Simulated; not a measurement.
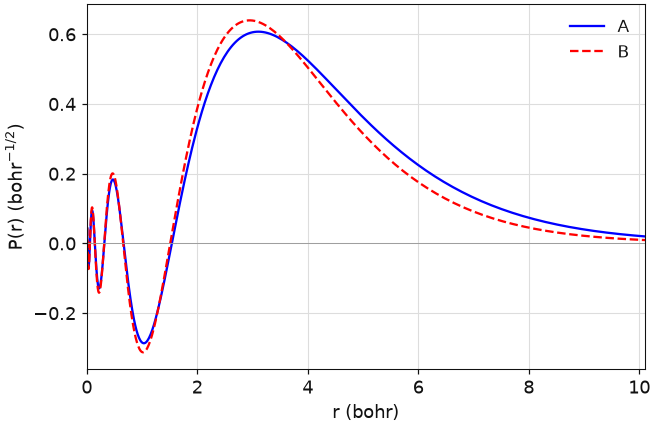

Two nuclei with the same 98 electrons, [Rn] 5f10 7s2 (5f5/2: 6, 5f7/2: 4), were computed: Es⁺; Z = 98.5 with 98 electrons. All numbers are computed, not measured: Dirac Kohn-Sham, PBE, spin-unpolarised, spherical densities, finite nucleus (the in-house radial solver).

The plot shows P(r) = r R(r) of the 7s orbital in both runs (large components where relativistic).

Q: Which curve belongs to which run?

Answer: A is Z = 98.5 with 98 electrons (⟨r⟩ = 3.61 bohr, eigenvalue −7.22 eV); B is Es⁺ (⟨r⟩ = 3.35 bohr, eigenvalue −10.9 eV). The larger nuclear charge pulls the orbital in.

Two timed runs behind this needed 0.22 s of wall time each, on one thread (processor not recorded).
